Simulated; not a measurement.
# Changing one interface of Cd/AlN/Cd, part 5 of 6

What does a monolayer at the interface do to tunnelling in Cd/AlN/Cd? Both electrodes are Cd hcp(0001); the barrier is AlN zinc blende(111) (whole bilayers). In the first transport cell, after relaxation, the nearest pair of electrode and barrier is Cd–N at 2.76 Å, at a slant, at the lower face and Cd–Al at 3.12 Å, at a slant, at the upper one. Added layers are forced onto the same net, whatever their own spacing. All share a net of side 3.071 Å, which strains the lower electrode by +1.4 % and the barrier by -1.3 %, against typed lattice constants near PBE's. The first steps treat the bulk electrodes alone.

PBE DFT, plane waves, PAW files (the session's first sound run).

So far, transmission at the Fermi level (a spin, zone mean): step 4 (transmission over a wide range of energy, inserted clean, atomic planes in the …) 0.00720; step 5 (conductance on a fine mesh, inserted clean, atomic planes in the barrier 6) 0.00753.

## 7. The open system: T(E), inserted 1 monolayer of Ta at the left face, gap between the electrodes 12.39 Å

This step: PBE DFT, plane waves, PAW files; ballistic transmission by layer matching between semi-infinite leads.

System of this step: Cd/1 monolayer of Ta/AlN/Cd. The cell holds 29 atoms: 22 Cd, 1 Ta, 3 N and 3 Al. Its edges and angles: a = 3.071 Å, b = 3.071 Å, c = 83.772 Å, α = 90.0°, β = 90.0°, γ = 120.0°. Regions: left electrode, 11 atoms (11 Cd); barrier, 7 atoms (1 Ta, 3 N and 3 Al); right electrode, 11 atoms (11 Cd). Vacuum lies along c.

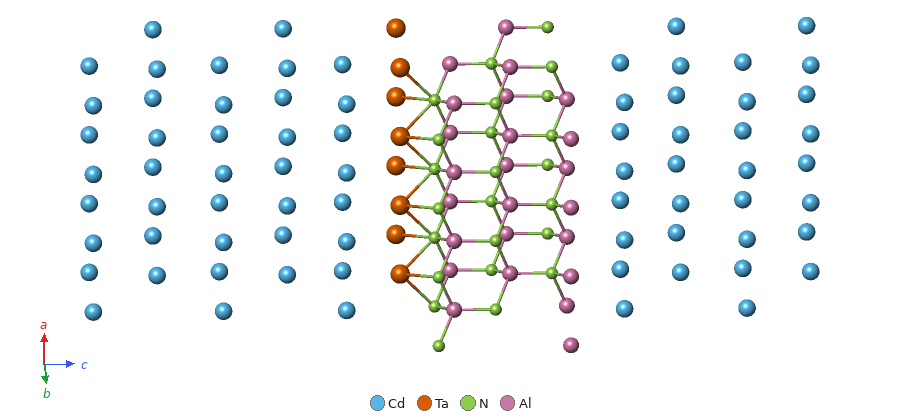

The cell of this step (cadmium blue, tantalum orange, nitrogen green, aluminium pink). Drawn is a stretch of 32 Å of the 70 Å that the atoms span along c, seen along the normal of the ac plane, with neighbouring cells across it. Bonds to atoms that aren't drawn are left out.

A wide window again for the changed junction, to set beside the clean one.

input.yaml

```yaml
crystal:
  lattice:
    - [3.071, 0.0, 0.0]
    - [-1.5355, 2.659564015, 0.0]
    - [0.0, 0.0, 83.7723019882]
  atoms:
    - { symbol: Cd, position: [0.0, 0.0, 0.0835598382] }
    - { symbol: Cd, position: [0.33333333, 0.66666667, 0.1182017469] }
    - { symbol: Cd, position: [0.0, 0.0, 0.1528436556] }
    - { symbol: Cd, position: [0.33333333, 0.66666667, 0.1874855643] }
    - { symbol: Cd, position: [0.0, 0.0, 0.222127473] }
    - { symbol: Cd, position: [0.33333333, 0.66666667, 0.2567693817] }
    - { symbol: Cd, position: [0.0, 0.0, 0.2914112904] }
    - { symbol: Cd, position: [0.33333333, 0.66666667, 0.3260531991] }
    - { symbol: Cd, position: [0.0, 0.0, 0.3606951078] }
    - { symbol: Cd, position: [0.33333333, 0.66666667, 0.3953370165] }
    - { symbol: Cd, position: [0.0, 0.0, 0.4262260152] }
    - { symbol: Ta, position: [0.33333333, 0.66666667, 0.4554396633] }
    - { symbol: "N", position: [0.66666667, 0.33333333, 0.4745047331] }
    - { symbol: Al, position: [0.0, 0.0, 0.4834219686] }
    - { symbol: "N", position: [0.0, 0.0, 0.5055046577] }
    - { symbol: Al, position: [0.33333333, 0.66666667, 0.5139475328] }
    - { symbol: "N", position: [0.33333333, 0.66666667, 0.5361389254] }
    - { symbol: Al, position: [0.66666667, 0.33333333, 0.5448995586] }
    - { symbol: Cd, position: [0.0, 0.0, 0.5741117156] }
    - { symbol: Cd, position: [0.33333333, 0.66666667, 0.6046629835] }
    - { symbol: Cd, position: [0.0, 0.0, 0.6393048922] }
    - { symbol: Cd, position: [0.33333333, 0.66666667, 0.6739468009] }
    - { symbol: Cd, position: [0.0, 0.0, 0.7085887096] }
    - { symbol: Cd, position: [0.33333333, 0.66666667, 0.7432306183] }
    - { symbol: Cd, position: [0.0, 0.0, 0.777872527] }
    - { symbol: Cd, position: [0.33333333, 0.66666667, 0.8125144357] }
    - { symbol: Cd, position: [0.0, 0.0, 0.8471563444] }
    - { symbol: Cd, position: [0.33333333, 0.66666667, 0.8817982531] }
    - { symbol: Cd, position: [0.0, 0.0, 0.9164401618] }
kpoints:
  mp_grid: { grid: [12, 12, 1] }
scf:
  occupations: { method: fermi_dirac, width: 0.1 }
  max_iter: 150
hamiltonian:
  xc: pbe
output:
  transmission:
    kmesh: [12, 12]
    e_range: [-2, 3]
    de: 0.1
    leads: [[4, 6], [23, 25]]
  dos: { projected: true, e_range: [-6, 5], de: 0.05 }
  write_potential: true
  write_density: true
  volumetric_format: npy
  elf: true
```

Started as:

```console
$ dft run input.yaml --threads 4 --pin off --max-ram 10240MiB --backend cpu --events-out ev --progress --plain --runs-dir out
```

Numbers of over 12 decimals in the logs are rounded to 6 here.

Log:

```text
[...]
Crystal: 29 atoms, lattice volume = 684.212 Å³
Basis set: ecut = 420 eV, 13311 PW (Γ)
Bands: 287, of which v1, the nominal top of the filled ones, is band 239 counted from 1 (238 counted from 0)
Symmetry: 6 space group operations
[...]
k-points: 19 of 144 (time reversal used)
[...]
SCF iter   1: F=—  HF=-194301.484421 eV  |F-HF|=—  |Δ(HF+E_count)|=         —  Δρ=6.71e-3  dr2=2.16e2  ethr=1.77e-3  ⟨swp⟩=5.8  Hψ=20541  notcnv=0  defer=227
[...]
SCF iter   9: F=-194300.651766 eV  HF=-194300.651766 eV  |F-HF|=5.25e-8  |Δ(HF+E_count)|=   8.46e-8  Δρ=1.22e-6  dr2=6.05e-8  ethr=2.10e-11  ⟨swp⟩=13.7  Hψ=24275  notcnv=0
SCF 1 converged in 9 iterations: F = -194300.651766 eV  dr2 = 6.05e-8
[...]
transmission: 133 of 1311 steps passed
transmission: 263 of 1311 steps passed
[...]
transmission: 1311 of 1311 steps passed
[...]
SCF converged after 9 iterations
Free energy (F): -194300.651766 eV
[...]
Internal energy: -194300.398340 eV  (E = F + TS)
E sigma→0 (E₀):  -194300.525053 eV
Entropy (-TS):   -0.253426 eV (-8.739 meV/atom)
Fermi energy:    10.963963 eV
[...]
--- Band table (eV; the first three rows and the last of 19) ---
  k-point 0: bands = [... 235 lower, 8.2538, 8.2538, 8.4923, 8.8265, 9.2746, 9.3761, 10.2507, 10.2848, ... 44 higher]
  k-point 1: bands = [... 235 lower, 8.1885, 8.4236, 8.7142, 8.9816, 9.4596, 9.5499, 10.4241, 10.4552, ... 44 higher]
  k-point 2: bands = [... 235 lower, 8.0155, 8.7741, 9.3152, 9.4392, 9.9904, 10.0037, 10.5887, 10.9239, ... 44 higher]
  k-point 18: bands = [... 235 lower, 11.4331, 11.5426, 11.5442, 11.5718, 11.5946, 11.6796, 11.7320, 11.7496, ... 44 higher]
--- Transmission ---
  basis      : 73 plane waves across, 69 finite elements along
  points     : 19, standing for a mesh of 12 x 12
[...]
channels       : 6.597222e-1 a spin
[...]
slowest decay  : 0.0442 /Å at (0.4167, 0.0000)
[...]
channels       : 6.597222e-1 a spin
[...]
slowest decay  : 0.0380 /Å at (0.4167, 0.0000)
  junction   : crystal 0 to crystal 1, 20.06 to 60.81 Å
    transmission   : 1.821301e-3 a spin
[...]
```

Elapsed: 6.2 min, on 4 threads of Intel Xeon at 2.50GHz (Skylake/Cascade Lake), shared host; peak memory 6.1 GiB.

Numbers from this step:

```
free energy                                         : -194300.6518 eV
Fermi energy                                        : 10.96 eV
transmission at the Fermi level (a spin, zone mean) : 0.001821
channels of the lower lead                          : 0.6597
channels of the upper lead                          : 0.6597
potential step in the lower lead                    : 33.6 meV
potential step in the upper lead                    : 21.2 meV
```

One spin. Transmission, zone mean against energy, zero at the Fermi level:

```
energy (eV)  transmission, zone mean
      -2.00                   0.0180
      -1.70                   0.0107
      -1.40                  0.00351
      -1.10                  0.00144
      -0.80                  0.00198
      -0.50                  0.00217
      -0.20                  0.00290
       0.00                  0.00182
       0.10                  0.00460
       0.40                   0.0141
       0.60                   0.0101
       0.90                   0.0692
       1.10                    0.143
       1.20                    0.111
       1.50                    0.131
       1.80                   0.0720
       2.10                    0.143
       2.40                   0.0885
       2.70                    0.220
       3.00                    0.347
```

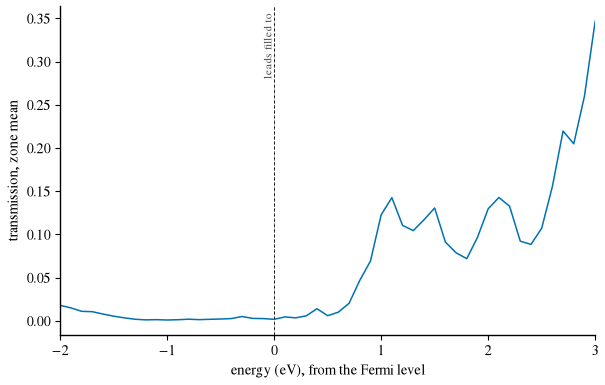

Transmission, zone mean, plotted against energy.

One spin. The open channels, zone mean by energy, zero at the Fermi level:

```
energy (eV)  lower lead  upper lead
      -2.00       0.694       0.694
      -1.70       0.840       0.840
      -1.40       0.799       0.799
      -1.10       0.799       0.799
      -0.80       0.882       0.882
      -0.50       0.590       0.590
      -0.20       0.569       0.549
       0.00       0.660       0.660
       0.10       0.826       0.826
       0.40        1.01       0.993
       0.60       0.924       0.924
       0.90        1.05        1.13
       1.20        1.13        1.13
       1.50        1.13        1.13
       1.80        1.19        1.19
       2.10        1.15        1.15
       2.40        1.28        1.28
       2.70        1.09        1.09
       3.00        1.24        1.24
```

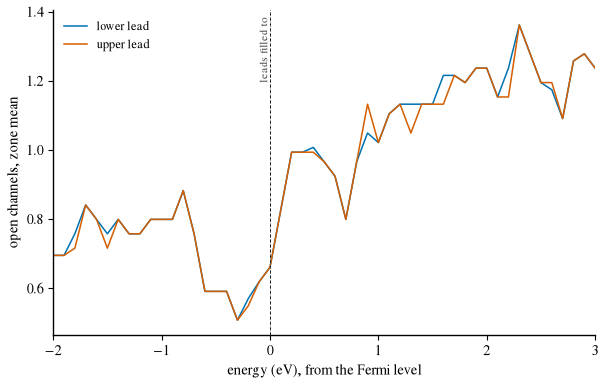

Open channels, zone mean against energy.

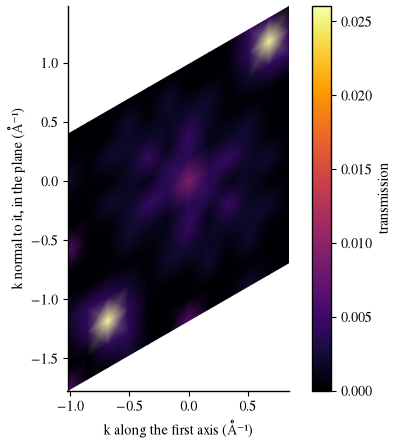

Transmission over k1 and k2. At 0.0000 eV from the Fermi level.

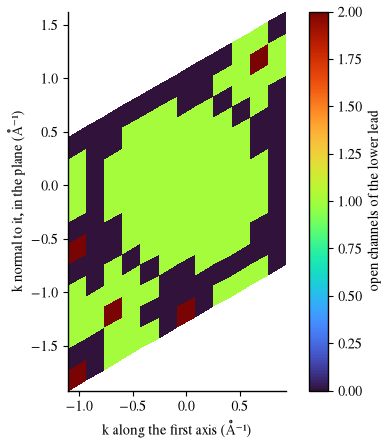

Open channels of the lower lead over k1 and k2. At 0.0000 eV from the Fermi level.

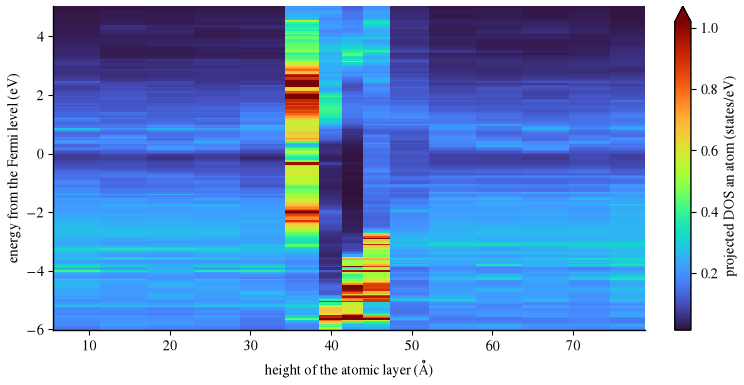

Projected DOS an atom over height of the atomic layer and energy from the Fermi level. Layers: Cd Cd Cd Cd Cd Cd Cd Cd Cd Cd Cd Ta N Al N Al N Al Cd Cd Cd Cd Cd Cd Cd Cd Cd Cd Cd; projections on atoms miss part of the total, and the computed bands can run out at the top of the range; a column is the mean of 2 neighbouring layers, the last of those left over.

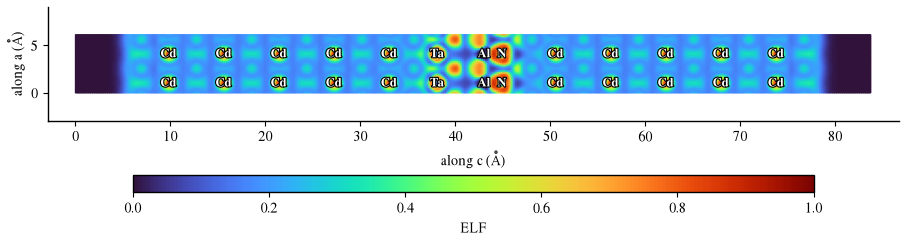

ELF in the ca plane at fractional y = 0.667, with atoms of Cd and Ta and Al and N within 0.2 Å of it. It is the smooth field of the valence electrons, not physical close to the nuclei.

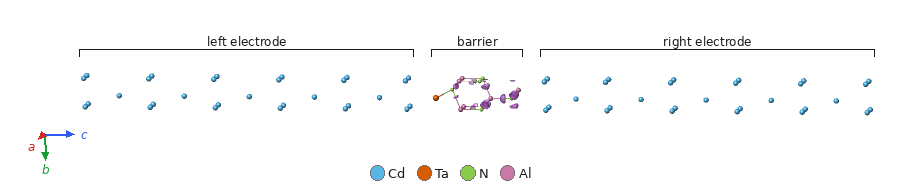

Surface of ELF = 0.84.

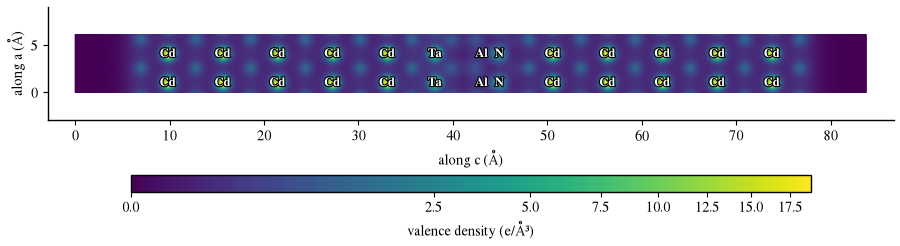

Valence density in the ca plane at fractional y = 0.667, with atoms of Cd and Ta and Al and N within 0.2 Å of it. It is the smooth field of the valence electrons, not physical close to the nuclei. The colour scale is stretched toward low values.

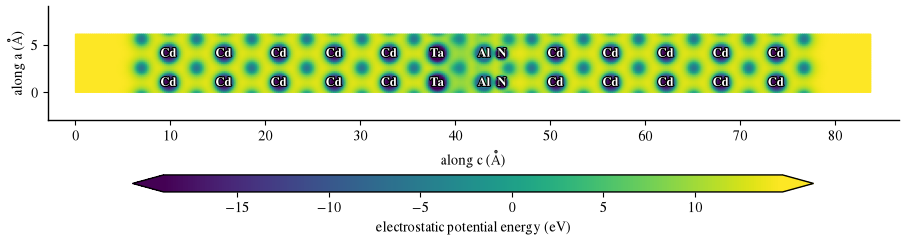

Electrostatic potential energy in the ca plane at fractional y = 0.667, with atoms of Cd and Ta and Al and N within 0.2 Å of it. With pseudopotentials it is smooth inside the atoms' cores, unlike the true potential.

At the Fermi level the transmission is 0.0018, as a zone mean for one spin on this coarse mesh. In the worse lead the potential repeats within 34 meV, which the program flags as too much for a lead, so G carries that doubt.

## 8. Conductance on a fine mesh, inserted 1 monolayer of Ta at the left face, gap between the electrodes 12.39 Å

The conductance of the changed junction, on the mesh and energies of the first conductance run.

input.yaml, as its differences from that of step 7:

```diff
@@ -44,10 +44,5 @@
   transmission:
-    kmesh: [12, 12]
-    e_range: [-2, 3]
-    de: 0.1
+    kmesh: [30, 30]
+    e_range: [-0.26, 0.27]
+    de: 0.0375
     leads: [[4, 6], [23, 25]]
-  dos: { projected: true, e_range: [-6, 5], de: 0.05 }
-  write_potential: true
-  write_density: true
-  volumetric_format: npy
-  elf: true
```

Log:

```text
[...]
Crystal: 29 atoms, lattice volume = 684.212 Å³
Basis set: ecut = 420 eV, 13311 PW (Γ)
Bands: 287, of which v1, the nominal top of the filled ones, is band 239 counted from 1 (238 counted from 0)
Symmetry: 6 space group operations
[...]
k-points: 19 of 144 (time reversal used)
[...]
SCF iter   1: F=—  HF=-194301.484421 eV  |F-HF|=—  |Δ(HF+E_count)|=         —  Δρ=6.71e-3  dr2=2.16e2  ethr=1.77e-3  ⟨swp⟩=5.8  Hψ=20541  notcnv=0  defer=227
[...]
SCF iter   9: F=-194300.651766 eV  HF=-194300.651766 eV  |F-HF|=5.25e-8  |Δ(HF+E_count)|=   8.46e-8  Δρ=1.22e-6  dr2=6.05e-8  ethr=2.10e-11  ⟨swp⟩=13.7  Hψ=24275  notcnv=0
SCF 1 converged in 9 iterations: F = -194300.651766 eV  dr2 = 6.05e-8
[...]
transmission: 628 of 6188 steps passed
transmission: 1240 of 6188 steps passed
[...]
transmission: 6188 of 6188 steps passed
SCF converged after 9 iterations
Free energy (F): -194300.651766 eV
[...]
Internal energy: -194300.398340 eV  (E = F + TS)
E sigma→0 (E₀):  -194300.525053 eV
Entropy (-TS):   -0.253426 eV (-8.739 meV/atom)
Fermi energy:    10.963963 eV
[...]
--- Band table (eV; the first three rows and the last of 19) ---
  k-point 0: bands = [... 235 lower, 8.2538, 8.2538, 8.4923, 8.8265, 9.2746, 9.3761, 10.2507, 10.2848, ... 44 higher]
  k-point 1: bands = [... 235 lower, 8.1885, 8.4236, 8.7142, 8.9816, 9.4596, 9.5499, 10.4241, 10.4552, ... 44 higher]
  k-point 2: bands = [... 235 lower, 8.0155, 8.7741, 9.3152, 9.4392, 9.9904, 10.0037, 10.5887, 10.9239, ... 44 higher]
  k-point 18: bands = [... 235 lower, 11.4331, 11.5426, 11.5442, 11.5718, 11.5946, 11.6796, 11.7320, 11.7496, ... 44 higher]
--- Transmission ---
  basis      : 73 plane waves across, 68 finite elements along
  points     : 91, standing for a mesh of 30 x 30
[...]
filled         : 65.4 meV over the level at which it is neutral
    channels       : 6.988889e-1 a spin
[...]
slowest decay  : 0.0194 /Å at (0.2667, 0.0667)
[...]
filled         : 55.7 meV over the level at which it is neutral
    channels       : 6.988889e-1 a spin
[...]
slowest decay  : 0.0179 /Å at (0.4000, 0.0333)
  junction   : crystal 0 to crystal 1, 20.06 to 60.81 Å
    transmission   : 2.852271e-3 a spin
[...]
resistance     : 3.3024e-1 Ω µm² beyond half of each lead's own
```

The job ended after 7 min (4 threads; peak memory 5.1 GiB; 26 min of CPU time).

This step gave:

| Item | Value |
| --- | --- |
| transmission at the Fermi level (a spin, zone mean) | 0.002852 |
| channels of the lower lead | 0.6989 |
| channels of the upper lead | 0.6989 |
| ballistic conductance of the lower lead | 6.68e14 S/m² |
| junction conductance | 3.01e12 S/m² |
| error estimates by source, in the log's order | 0, 0.6, 36.8, 72.3, 1.9 % |
| resistance-area product beyond the leads | 0.3302 Ω um² |

One spin. Transmission, zone mean against energy, zero at the Fermi level:

```
energy (eV)  transmission, zone mean
     -0.260                  0.00481
     -0.223                  0.00257
     -0.185                  0.00269
     -0.147                  0.00240
     -0.110                  0.00495
     -0.072                  0.00340
     -0.035                  0.00201
      0.003                  0.00285
      0.040                  0.00318
      0.077                  0.00444
      0.115                  0.00399
      0.152                  0.00507
      0.190                   0.0124
      0.228                  0.00683
      0.265                  0.00755
```

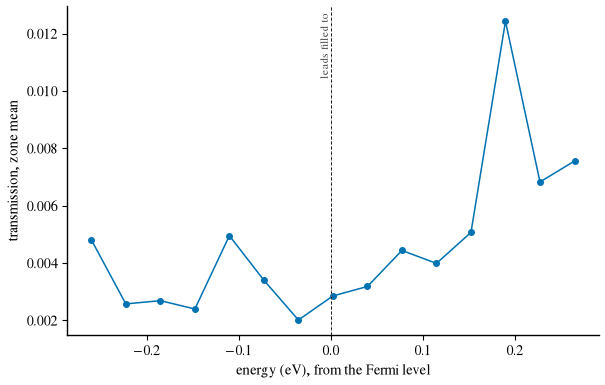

Transmission, zone mean, plotted against energy.

One spin. Open channels, zone mean against energy, zero at the Fermi level:

```
energy (eV)  lower lead  upper lead
     -0.260       0.641       0.641
     -0.223       0.634       0.641
     -0.185       0.654       0.668
     -0.147       0.688       0.681
     -0.110       0.652       0.639
     -0.072       0.666       0.666
     -0.035       0.712       0.726
      0.003       0.699       0.699
      0.040       0.712       0.699
      0.077       0.726       0.726
      0.115       0.706       0.706
      0.152       0.772       0.746
      0.190       0.786       0.786
      0.228       0.799       0.799
      0.265       0.799       0.799
```

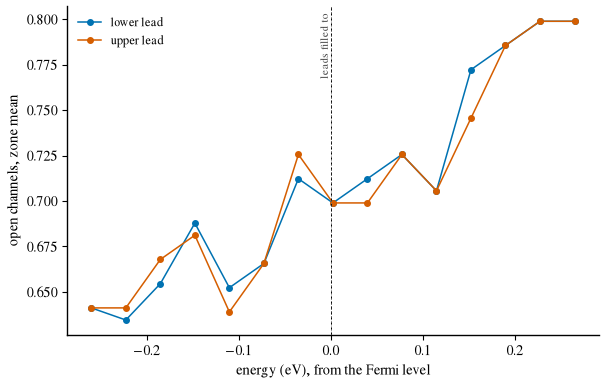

Open channels, zone mean against energy.

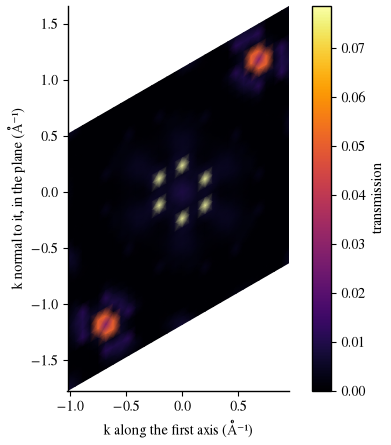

Transmission over k1 and k2. At 0.0025 eV from the Fermi level.

G = 3.0e12 S/m² (1/G = 0.332 Ω µm²), 0.45 times the clean junction. The largest error estimate is 72 %, from the leads' potential steps. In the worse lead the potential repeats within 34 meV, which the program flags as too much for a lead, so G carries that doubt.

(Continued in part 6 of 6.)

[Logs are printed without paths, hosts, clocks, repeated set-up lines and the standing remarks that a program may print on its own settings, such as how far it seeks lower states.]

[Hosts, paths, dates, database ids (printed as entryN), source tags and the programs' standing remarks are cut or masked in the printed files.]
